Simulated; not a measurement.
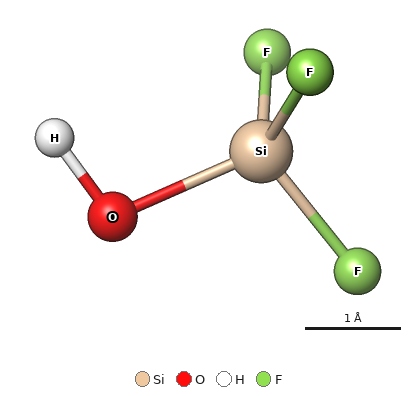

**Figure 1.** The starting structure (ball-and-stick view, seen on its broad side).

## Molecular dynamics of SiHOF3 (part 1 of 3)

System: SiHOF3.
Method: RKS PBE/STO-3G.

It belongs to a series of runs on one base structure; here: dynamics from the start.

The input
```yaml
crystal:
  periodic: [false, false, false]
  atoms:
    - { symbol: Si, position_ang: [-0.013724, -0.022386, 0.018011] }
    - { symbol: O, position_ang: [0.069017, -0.071043, 1.737958] }
    - { symbol: H, position_ang: [-0.922061, -0.177046, 2.015649] }
    - { symbol: F, position_ang: [1.541981, 0.021527, -0.503889] }
    - { symbol: F, position_ang: [-0.807718, 1.307313, -0.544048] }
    - { symbol: F, position_ang: [-0.775395, -1.339765, -0.61508] }
basis:
  gaussian: { orbitals: STO-3G }
hamiltonian:
  xc: pbe
md:
  timestep: 0.25
  n_steps: 250
  ensemble: nve
  temperature: 3000.0
  initial_velocities: maxwell_boltzmann
  seed: 216194
  masses: [{ species: H, mass: 3.016 }]
```

Hardware: 1 thread of Arm Neoverse V2, 24 GiB of memory available, shared host.

Command:
```bash
dft run input.yaml --threads 1 --pin off --max-ram 2048MiB --backend cpu --events-out ev --progress --plain --runs-dir out
```

The program's output
```
Engine: dft, aarch64-unknown-linux-gnu
Functional definition: PBE
  parameter kappa = 0.804
  parameter beta = 0.06672455060314922
  exchange = pbe_x(kappa = kappa, mu = beta*pi^2/3)
  correlation = pbe_c(beta = beta)
431 factors; integrals over basis functions are off by at most 8.4e-6 eV
mean field evaluation 1: about -17836.7818 eV, gradient 3.2e1 eV
mean field evaluation 2: about -17833.7658 eV, gradient 4.6e1 eV
mean field evaluation 4: about -17840.5309 eV, gradient 1.9e0 eV
mean field evaluation 8: about -17840.5200 eV, gradient 9.0e-2 eV
mean field -17840.51999851 eV, -655.6270172065 hartree, gradient 6.6e-5 eV, S^2 0.000000; 0 other end points of the search recorded, 0 dependent functions left out
the calculation of the forces begins
reference -17840.52001213 eV, -655.6270177068 hartree; 25, 25 occupied and 5, 5 virtual orbitals, 431 factors
md step     0: t =     0.00 fs  T =  3000.0 K  F+E_penalty+E_count = -17840.51999851 eV  E_kin = 1.551120 eV  conserved = -17838.96887852 eV  (22 SCF iters)
these checks for a lower state are left out or cut short: starts, cluster_reference, orbital_swaps, neighbouring_geometries, increment
431 factors; integrals over basis functions are off by at most 8.4e-6 eV
mean field evaluation 16: about -17840.5424 eV, gradient 1.8e-3 eV
mean field -17840.51812826 eV, -655.6269484759 hartree, gradient 7.3e-6 eV, S^2 0.000000; 0 other end points of the search recorded, 0 dependent functions left out
the calculation of the forces begins
reference -17840.51814191 eV, -655.6269489778 hartree; 25, 25 occupied and 5, 5 virtual orbitals, 431 factors
md step     1: t =     0.25 fs  T =  2996.4 K  F+E_penalty+E_count = -17840.51812826 eV  E_kin = 1.549253 eV  conserved = -17838.96887544 eV  (26 SCF iters)
[... from here on the SCF iterations and repeated set-up lines of each step are left out, up to the last step ...]
md step     2: t =     0.50 fs  T =  2985.5 K  F+E_penalty+E_count = -17840.51250722 eV  E_kin = 1.543636 eV  conserved = -17838.96887110 eV  (26 SCF iters)
md step     3: t =     0.75 fs  T =  2967.5 K  F+E_penalty+E_count = -17840.50319871 eV  E_kin = 1.534333 eV  conserved = -17838.96886531 eV  (26 SCF iters)
md step     4: t =     1.00 fs  T =  2942.6 K  F+E_penalty+E_count = -17840.49029062 eV  E_kin = 1.521433 eV  conserved = -17838.96885795 eV  (26 SCF iters)
md step     5: t =     1.25 fs  T =  2910.9 K  F+E_penalty+E_count = -17840.47389715 eV  E_kin = 1.505048 eV  conserved = -17838.96884936 eV  (26 SCF iters)
md step     6: t =     1.50 fs  T =  2872.7 K  F+E_penalty+E_count = -17840.45415746 eV  E_kin = 1.485319 eV  conserved = -17838.96883814 eV  (26 SCF iters)
md step     7: t =     1.75 fs  T =  2828.4 K  F+E_penalty+E_count = -17840.43124053 eV  E_kin = 1.462415 eV  conserved = -17838.96882596 eV  (26 SCF iters)
md step     8: t =     2.00 fs  T =  2778.4 K  F+E_penalty+E_count = -17840.40533904 eV  E_kin = 1.436527 eV  conserved = -17838.96881228 eV  (26 SCF iters)
md step     9: t =     2.25 fs  T =  2722.9 K  F+E_penalty+E_count = -17840.37667094 eV  E_kin = 1.407874 eV  conserved = -17838.96879716 eV  (26 SCF iters)
md step    10: t =     2.50 fs  T =  2662.6 K  F+E_penalty+E_count = -17840.34547660 eV  E_kin = 1.376696 eV  conserved = -17838.96878081 eV  (26 SCF iters)
md step    11: t =     2.75 fs  T =  2598.0 K  F+E_penalty+E_count = -17840.31201573 eV  E_kin = 1.343252 eV  conserved = -17838.96876345 eV  (26 SCF iters)
md step    12: t =     3.00 fs  T =  2529.4 K  F+E_penalty+E_count = -17840.27656399 eV  E_kin = 1.307819 eV  conserved = -17838.96874531 eV  (26 SCF iters)
md step    13: t =     3.25 fs  T =  2457.6 K  F+E_penalty+E_count = -17840.23940903 eV  E_kin = 1.270682 eV  conserved = -17838.96872664 eV  (26 SCF iters)
md step    14: t =     3.50 fs  T =  2383.1 K  F+E_penalty+E_count = -17840.20084632 eV  E_kin = 1.232139 eV  conserved = -17838.96870772 eV  (26 SCF iters)
md step    15: t =     3.75 fs  T =  2306.4 K  F+E_penalty+E_count = -17840.16117488 eV  E_kin = 1.192486 eV  conserved = -17838.96868881 eV  (26 SCF iters)
md step    16: t =     4.00 fs  T =  2228.1 K  F+E_penalty+E_count = -17840.12069234 eV  E_kin = 1.152023 eV  conserved = -17838.96866961 eV  (26 SCF iters)
md step    17: t =     4.25 fs  T =  2148.9 K  F+E_penalty+E_count = -17840.07969297 eV  E_kin = 1.111041 eV  conserved = -17838.96865150 eV  (24 SCF iters)
md step    18: t =     4.50 fs  T =  2069.1 K  F+E_penalty+E_count = -17840.03846021 eV  E_kin = 1.069826 eV  conserved = -17838.96863410 eV  (26 SCF iters)
md step    19: t =     4.75 fs  T =  1989.5 K  F+E_penalty+E_count = -17839.99726537 eV  E_kin = 1.028648 eV  conserved = -17838.96861772 eV  (26 SCF iters)
md step    20: t =     5.00 fs  T =  1910.4 K  F+E_penalty+E_count = -17839.95636314 eV  E_kin = 0.987761 eV  conserved = -17838.96860231 eV  (26 SCF iters)
md step    21: t =     5.25 fs  T =  1832.4 K  F+E_penalty+E_count = -17839.91598944 eV  E_kin = 0.947401 eV  conserved = -17838.96858843 eV  (21 SCF iters)
md step    22: t =     5.50 fs  T =  1755.7 K  F+E_penalty+E_count = -17839.87635744 eV  E_kin = 0.907782 eV  conserved = -17838.96857593 eV  (21 SCF iters)
md step    23: t =     5.75 fs  T =  1680.9 K  F+E_penalty+E_count = -17839.83765651 eV  E_kin = 0.869091 eV  conserved = -17838.96856515 eV  (20 SCF iters)
md step    24: t =     6.00 fs  T =  1608.2 K  F+E_penalty+E_count = -17839.80004948 eV  E_kin = 0.831493 eV  conserved = -17838.96855604 eV  (21 SCF iters)
md step    25: t =     6.25 fs  T =  1537.8 K  F+E_penalty+E_count = -17839.76367180 eV  E_kin = 0.795123 eV  conserved = -17838.96854869 eV  (20 SCF iters)
md step    26: t =     6.50 fs  T =  1470.1 K  F+E_penalty+E_count = -17839.72863051 eV  E_kin = 0.760087 eV  conserved = -17838.96854308 eV  (21 SCF iters)
md step    27: t =     6.75 fs  T =  1405.0 K  F+E_penalty+E_count = -17839.69500317 eV  E_kin = 0.726465 eV  conserved = -17838.96853842 eV  (21 SCF iters)
md step    28: t =     7.00 fs  T =  1342.8 K  F+E_penalty+E_count = -17839.66284118 eV  E_kin = 0.694305 eV  conserved = -17838.96853629 eV  (21 SCF iters)
md step    29: t =     7.25 fs  T =  1283.5 K  F+E_penalty+E_count = -17839.63216570 eV  E_kin = 0.663630 eV  conserved = -17838.96853580 eV  (21 SCF iters)
md step    30: t =     7.50 fs  T =  1227.1 K  F+E_penalty+E_count = -17839.60297219 eV  E_kin = 0.634435 eV  conserved = -17838.96853670 eV  (21 SCF iters)
md step    31: t =     7.75 fs  T =  1173.4 K  F+E_penalty+E_count = -17839.57523212 eV  E_kin = 0.606693 eV  conserved = -17838.96853908 eV  (21 SCF iters)
md step    32: t =     8.00 fs  T =  1122.5 K  F+E_penalty+E_count = -17839.54889489 eV  E_kin = 0.580352 eV  conserved = -17838.96854265 eV  (22 SCF iters)
md step    33: t =     8.25 fs  T =  1074.1 K  F+E_penalty+E_count = -17839.52389179 eV  E_kin = 0.555345 eV  conserved = -17838.96854726 eV  (21 SCF iters)
md step    34: t =     8.50 fs  T =  1028.1 K  F+E_penalty+E_count = -17839.50013948 eV  E_kin = 0.531587 eV  conserved = -17838.96855238 eV  (21 SCF iters)
md step    35: t =     8.75 fs  T =   984.4 K  F+E_penalty+E_count = -17839.47754546 eV  E_kin = 0.508988 eV  conserved = -17838.96855781 eV  (23 SCF iters)
md step    36: t =     9.00 fs  T =   942.8 K  F+E_penalty+E_count = -17839.45601285 eV  E_kin = 0.487450 eV  conserved = -17838.96856318 eV  (23 SCF iters)
md step    37: t =     9.25 fs  T =   903.0 K  F+E_penalty+E_count = -17839.43544637 eV  E_kin = 0.466878 eV  conserved = -17838.96856811 eV  (22 SCF iters)
md step    38: t =     9.50 fs  T =   864.9 K  F+E_penalty+E_count = -17839.41575848 eV  E_kin = 0.447186 eV  conserved = -17838.96857222 eV  (22 SCF iters)
md step    39: t =     9.75 fs  T =   828.4 K  F+E_penalty+E_count = -17839.39687558 eV  E_kin = 0.428300 eV  conserved = -17838.96857512 eV  (24 SCF iters)
md step    40: t =    10.00 fs  T =   793.3 K  F+E_penalty+E_count = -17839.37874413 eV  E_kin = 0.410168 eV  conserved = -17838.96857645 eV  (22 SCF iters)
md step    41: t =    10.25 fs  T =   759.6 K  F+E_penalty+E_count = -17839.36133616 eV  E_kin = 0.392760 eV  conserved = -17838.96857591 eV  (22 SCF iters)
md step    42: t =    10.50 fs  T =   727.4 K  F+E_penalty+E_count = -17839.34465391 eV  E_kin = 0.376081 eV  conserved = -17838.96857329 eV  (23 SCF iters)
md step    43: t =    10.75 fs  T =   696.6 K  F+E_penalty+E_count = -17839.32873312 eV  E_kin = 0.360165 eV  conserved = -17838.96856848 eV  (23 SCF iters)
md step    44: t =    11.00 fs  T =   667.4 K  F+E_penalty+E_count = -17839.31364455 eV  E_kin = 0.345083 eV  conserved = -17838.96856148 eV  (21 SCF iters)
md step    45: t =    11.25 fs  T =   640.1 K  F+E_penalty+E_count = -17839.29949345 eV  E_kin = 0.330941 eV  conserved = -17838.96855251 eV  (21 SCF iters)
md step    46: t =    11.50 fs  T =   614.8 K  F+E_penalty+E_count = -17839.28641662 eV  E_kin = 0.317875 eV  conserved = -17838.96854189 eV  (22 SCF iters)
md step    47: t =    11.75 fs  T =   591.9 K  F+E_penalty+E_count = -17839.27457701 eV  E_kin = 0.306047 eV  conserved = -17838.96853017 eV  (21 SCF iters)
md step    48: t =    12.00 fs  T =   571.8 K  F+E_penalty+E_count = -17839.26415569 eV  E_kin = 0.295638 eV  conserved = -17838.96851786 eV  (21 SCF iters)
md step    49: t =    12.25 fs  T =   554.8 K  F+E_penalty+E_count = -17839.25534232 eV  E_kin = 0.286837 eV  conserved = -17838.96850573 eV  (22 SCF iters)
md step    50: t =    12.50 fs  T =   541.2 K  F+E_penalty+E_count = -17839.24832346 eV  E_kin = 0.279829 eV  conserved = -17838.96849460 eV  (23 SCF iters)
md step    51: t =    12.75 fs  T =   531.5 K  F+E_penalty+E_count = -17839.24327032 eV  E_kin = 0.274785 eV  conserved = -17838.96848524 eV  (22 SCF iters)
md step    52: t =    13.00 fs  T =   525.8 K  F+E_penalty+E_count = -17839.24032683 eV  E_kin = 0.271848 eV  conserved = -17838.96847848 eV  (22 SCF iters)
md step    53: t =    13.25 fs  T =   524.4 K  F+E_penalty+E_count = -17839.23959798 eV  E_kin = 0.271123 eV  conserved = -17838.96847464 eV  (23 SCF iters)
md step    54: t =    13.50 fs  T =   527.4 K  F+E_penalty+E_count = -17839.24114175 eV  E_kin = 0.272668 eV  conserved = -17838.96847424 eV  (22 SCF iters)
md step    55: t =    13.75 fs  T =   534.7 K  F+E_penalty+E_count = -17839.24496242 eV  E_kin = 0.276485 eV  conserved = -17838.96847746 eV  (22 SCF iters)
md step    56: t =    14.00 fs  T =   546.4 K  F+E_penalty+E_count = -17839.25100797 eV  E_kin = 0.282524 eV  conserved = -17838.96848409 eV  (22 SCF iters)
md step    57: t =    14.25 fs  T =   562.2 K  F+E_penalty+E_count = -17839.25917175 eV  E_kin = 0.290678 eV  conserved = -17838.96849410 eV  (22 SCF iters)
md step    58: t =    14.50 fs  T =   581.8 K  F+E_penalty+E_count = -17839.26929643 eV  E_kin = 0.300790 eV  conserved = -17838.96850683 eV  (23 SCF iters)
md step    59: t =    14.75 fs  T =   604.7 K  F+E_penalty+E_count = -17839.28118254 eV  E_kin = 0.312661 eV  conserved = -17838.96852162 eV  (23 SCF iters)
md step    60: t =    15.00 fs  T =   630.6 K  F+E_penalty+E_count = -17839.29459878 eV  E_kin = 0.326061 eV  conserved = -17838.96853768 eV  (22 SCF iters)
md step    61: t =    15.25 fs  T =   659.0 K  F+E_penalty+E_count = -17839.30929424 eV  E_kin = 0.340740 eV  conserved = -17838.96855420 eV  (24 SCF iters)
md step    62: t =    15.50 fs  T =   689.4 K  F+E_penalty+E_count = -17839.32501087 eV  E_kin = 0.356441 eV  conserved = -17838.96857026 eV  (23 SCF iters)
md step    63: t =    15.75 fs  T =   721.2 K  F+E_penalty+E_count = -17839.34149650 eV  E_kin = 0.372911 eV  conserved = -17838.96858540 eV  (23 SCF iters)
md step    64: t =    16.00 fs  T =   754.1 K  F+E_penalty+E_count = -17839.35851523 eV  E_kin = 0.389916 eV  conserved = -17838.96859897 eV  (23 SCF iters)
md step    65: t =    16.25 fs  T =   787.7 K  F+E_penalty+E_count = -17839.37585716 eV  E_kin = 0.407247 eV  conserved = -17838.96861041 eV  (23 SCF iters)
md step    66: t =    16.50 fs  T =   821.5 K  F+E_penalty+E_count = -17839.39334556 eV  E_kin = 0.424726 eV  conserved = -17838.96861950 eV  (22 SCF iters)
md step    67: t =    16.75 fs  T =   855.3 K  F+E_penalty+E_count = -17839.41084131 eV  E_kin = 0.442215 eV  conserved = -17838.96862610 eV  (23 SCF iters)
md step    68: t =    17.00 fs  T =   888.9 K  F+E_penalty+E_count = -17839.42824507 eV  E_kin = 0.459615 eV  conserved = -17838.96863023 eV  (23 SCF iters)
md step    69: t =    17.25 fs  T =   922.3 K  F+E_penalty+E_count = -17839.44549719 eV  E_kin = 0.476865 eV  conserved = -17838.96863205 eV  (22 SCF iters)
md step    70: t =    17.50 fs  T =   955.3 K  F+E_penalty+E_count = -17839.46257553 eV  E_kin = 0.493944 eV  conserved = -17838.96863173 eV  (22 SCF iters)
md step    71: t =    17.75 fs  T =   988.1 K  F+E_penalty+E_count = -17839.47949220 eV  E_kin = 0.510862 eV  conserved = -17838.96862988 eV  (23 SCF iters)
md step    72: t =    18.00 fs  T =  1020.5 K  F+E_penalty+E_count = -17839.49628773 eV  E_kin = 0.527661 eV  conserved = -17838.96862641 eV  (22 SCF iters)
md step    73: t =    18.25 fs  T =  1052.9 K  F+E_penalty+E_count = -17839.51302686 eV  E_kin = 0.544405 eV  conserved = -17838.96862193 eV  (22 SCF iters)
md step    74: t =    18.50 fs  T =  1085.4 K  F+E_penalty+E_count = -17839.52979183 eV  E_kin = 0.561175 eV  conserved = -17838.96861687 eV  (23 SCF iters)
md step    75: t =    18.75 fs  T =  1118.0 K  F+E_penalty+E_count = -17839.54667623 eV  E_kin = 0.578065 eV  conserved = -17838.96861136 eV  (23 SCF iters)
md step    76: t =    19.00 fs  T =  1151.1 K  F+E_penalty+E_count = -17839.56377988 eV  E_kin = 0.595174 eV  conserved = -17838.96860588 eV  (23 SCF iters)
md step    77: t =    19.25 fs  T =  1184.8 K  F+E_penalty+E_count = -17839.58120290 eV  E_kin = 0.612602 eV  conserved = -17838.96860071 eV  (23 SCF iters)
md step    78: t =    19.50 fs  T =  1219.3 K  F+E_penalty+E_count = -17839.59904100 eV  E_kin = 0.630445 eV  conserved = -17838.96859611 eV  (23 SCF iters)
md step    79: t =    19.75 fs  T =  1254.8 K  F+E_penalty+E_count = -17839.61738117 eV  E_kin = 0.648789 eV  conserved = -17838.96859230 eV  (23 SCF iters)
md step    80: t =    20.00 fs  T =  1291.4 K  F+E_penalty+E_count = -17839.63629800 eV  E_kin = 0.667709 eV  conserved = -17838.96858946 eV  (23 SCF iters)
md step    81: t =    20.25 fs  T =  1329.2 K  F+E_penalty+E_count = -17839.65585084 eV  E_kin = 0.687263 eV  conserved = -17838.96858785 eV  (23 SCF iters)
md step    82: t =    20.50 fs  T =  1368.4 K  F+E_penalty+E_count = -17839.67608091 eV  E_kin = 0.707494 eV  conserved = -17838.96858732 eV  (22 SCF iters)
md step    83: t =    20.75 fs  T =  1408.8 K  F+E_penalty+E_count = -17839.69701025 eV  E_kin = 0.728422 eV  conserved = -17838.96858805 eV  (24 SCF iters)
md step    84: t =    21.00 fs  T =  1450.7 K  F+E_penalty+E_count = -17839.71864004 eV  E_kin = 0.750050 eV  conserved = -17838.96859009 eV  (21 SCF iters)
md step    85: t =    21.25 fs  T =  1493.8 K  F+E_penalty+E_count = -17839.74094995 eV  E_kin = 0.772357 eV  conserved = -17838.96859332 eV  (22 SCF iters)
md step    86: t =    21.50 fs  T =  1538.2 K  F+E_penalty+E_count = -17839.76389836 eV  E_kin = 0.795300 eV  conserved = -17838.96859795 eV  (22 SCF iters)
md step    87: t =    21.75 fs  T =  1583.7 K  F+E_penalty+E_count = -17839.78742198 eV  E_kin = 0.818818 eV  conserved = -17838.96860380 eV  (22 SCF iters)
md step    88: t =    22.00 fs  T =  1630.1 K  F+E_penalty+E_count = -17839.81143701 eV  E_kin = 0.842826 eV  conserved = -17838.96861081 eV  (22 SCF iters)
md step    89: t =    22.25 fs  T =  1677.3 K  F+E_penalty+E_count = -17839.83584007 eV  E_kin = 0.867221 eV  conserved = -17838.96861888 eV  (22 SCF iters)
md step    90: t =    22.50 fs  T =  1725.0 K  F+E_penalty+E_count = -17839.86050976 eV  E_kin = 0.891882 eV  conserved = -17838.96862788 eV  (27 SCF iters)
md step    91: t =    22.75 fs  T =  1772.9 K  F+E_penalty+E_count = -17839.88530846 eV  E_kin = 0.916671 eV  conserved = -17838.96863767 eV  (28 SCF iters)
md step    92: t =    23.00 fs  T =  1820.8 K  F+E_penalty+E_count = -17839.91008448 eV  E_kin = 0.941436 eV  conserved = -17838.96864810 eV  (27 SCF iters)
md step    93: t =    23.25 fs  T =  1868.4 K  F+E_penalty+E_count = -17839.93467458 eV  E_kin = 0.966016 eV  conserved = -17838.96865901 eV  (27 SCF iters)
md step    94: t =    23.50 fs  T =  1915.2 K  F+E_penalty+E_count = -17839.95890670 eV  E_kin = 0.990237 eV  conserved = -17838.96867017 eV  (28 SCF iters)
md step    95: t =    23.75 fs  T =  1961.0 K  F+E_penalty+E_count = -17839.98260306 eV  E_kin = 1.013922 eV  conserved = -17838.96868150 eV  (28 SCF iters)
md step    96: t =    24.00 fs  T =  2005.4 K  F+E_penalty+E_count = -17840.00558301 eV  E_kin = 1.036890 eV  conserved = -17838.96869266 eV  (28 SCF iters)
md step    97: t =    24.25 fs  T =  2048.1 K  F+E_penalty+E_count = -17840.02766645 eV  E_kin = 1.058963 eV  conserved = -17838.96870329 eV  (28 SCF iters)
md step    98: t =    24.50 fs  T =  2088.7 K  F+E_penalty+E_count = -17840.04867764 eV  E_kin = 1.079964 eV  conserved = -17838.96871357 eV  (28 SCF iters)
md step    99: t =    24.75 fs  T =  2127.0 K  F+E_penalty+E_count = -17840.06844748 eV  E_kin = 1.099724 eV  conserved = -17838.96872320 eV  (26 SCF iters)
md step   100: t =    25.00 fs  T =  2162.5 K  F+E_penalty+E_count = -17840.08681705 eV  E_kin = 1.118085 eV  conserved = -17838.96873197 eV  (26 SCF iters)
md step   101: t =    25.25 fs  T =  2195.0 K  F+E_penalty+E_count = -17840.10364034 eV  E_kin = 1.134901 eV  conserved = -17838.96873972 eV  (26 SCF iters)
md step   102: t =    25.50 fs  T =  2224.3 K  F+E_penalty+E_count = -17840.11878661 eV  E_kin = 1.150040 eV  conserved = -17838.96874636 eV  (24 SCF iters)
md step   103: t =    25.75 fs  T =  2250.1 K  F+E_penalty+E_count = -17840.13214225 eV  E_kin = 1.163390 eV  conserved = -17838.96875182 eV  (27 SCF iters)
md step   104: t =    26.00 fs  T =  2272.3 K  F+E_penalty+E_count = -17840.14361210 eV  E_kin = 1.174856 eV  conserved = -17838.96875610 eV  (27 SCF iters)
md step   105: t =    26.25 fs  T =  2290.7 K  F+E_penalty+E_count = -17840.15311971 eV  E_kin = 1.184361 eV  conserved = -17838.96875897 eV  (27 SCF iters)
md step   106: t =    26.50 fs  T =  2305.1 K  F+E_penalty+E_count = -17840.16060836 eV  E_kin = 1.191847 eV  conserved = -17838.96876091 eV  (27 SCF iters)
md step   107: t =    26.75 fs  T =  2315.6 K  F+E_penalty+E_count = -17840.16603898 eV  E_kin = 1.197277 eV  conserved = -17838.96876185 eV  (26 SCF iters)
md step   108: t =    27.00 fs  T =  2322.1 K  F+E_penalty+E_count = -17840.16939040 eV  E_kin = 1.200628 eV  conserved = -17838.96876272 eV  (26 SCF iters)
md step   109: t =    27.25 fs  T =  2324.6 K  F+E_penalty+E_count = -17840.17065401 eV  E_kin = 1.201892 eV  conserved = -17838.96876203 eV  (27 SCF iters)
md step   110: t =    27.50 fs  T =  2323.0 K  F+E_penalty+E_count = -17840.16983655 eV  E_kin = 1.201076 eV  conserved = -17838.96876092 eV  (27 SCF iters)
md step   111: t =    27.75 fs  T =  2317.4 K  F+E_penalty+E_count = -17840.16695409 eV  E_kin = 1.198195 eV  conserved = -17838.96875937 eV  (28 SCF iters)
md step   112: t =    28.00 fs  T =  2307.9 K  F+E_penalty+E_count = -17840.16203097 eV  E_kin = 1.193273 eV  conserved = -17838.96875764 eV  (28 SCF iters)
md step   113: t =    28.25 fs  T =  2294.5 K  F+E_penalty+E_count = -17840.15509736 eV  E_kin = 1.186342 eV  conserved = -17838.96875578 eV  (27 SCF iters)
md step   114: t =    28.50 fs  T =  2277.3 K  F+E_penalty+E_count = -17840.14618767 eV  E_kin = 1.177434 eV  conserved = -17838.96875389 eV  (27 SCF iters)
md step   115: t =    28.75 fs  T =  2256.3 K  F+E_penalty+E_count = -17840.13533987 eV  E_kin = 1.166587 eV  conserved = -17838.96875249 eV  (28 SCF iters)
md step   116: t =    29.00 fs  T =  2231.6 K  F+E_penalty+E_count = -17840.12259295 eV  E_kin = 1.153842 eV  conserved = -17838.96875059 eV  (27 SCF iters)
md step   117: t =    29.25 fs  T =  2203.4 K  F+E_penalty+E_count = -17840.10798987 eV  E_kin = 1.139241 eV  conserved = -17838.96874863 eV  (27 SCF iters)
md step   118: t =    29.50 fs  T =  2171.6 K  F+E_penalty+E_count = -17840.09157621 eV  E_kin = 1.122830 eV  conserved = -17838.96874651 eV  (27 SCF iters)
md step   119: t =    29.75 fs  T =  2136.5 K  F+E_penalty+E_count = -17840.07340174 eV  E_kin = 1.104658 eV  conserved = -17838.96874413 eV  (27 SCF iters)
md step   120: t =    30.00 fs  T =  2098.1 K  F+E_penalty+E_count = -17840.05352180 eV  E_kin = 1.084780 eV  conserved = -17838.96874135 eV  (24 SCF iters)
md step   121: t =    30.25 fs  T =  2056.4 K  F+E_penalty+E_count = -17840.03199863 eV  E_kin = 1.063261 eV  conserved = -17838.96873778 eV  (27 SCF iters)
md step   122: t =    30.50 fs  T =  2011.8 K  F+E_penalty+E_count = -17840.00890419 eV  E_kin = 1.040170 eV  conserved = -17838.96873385 eV  (27 SCF iters)
```

The PBE/STO-3G dynamics run behind this (6 atoms in its input) took 4.5 min of wall time on one thread of Arm Neoverse V2. The machine was shared with other jobs. The program was a development build.
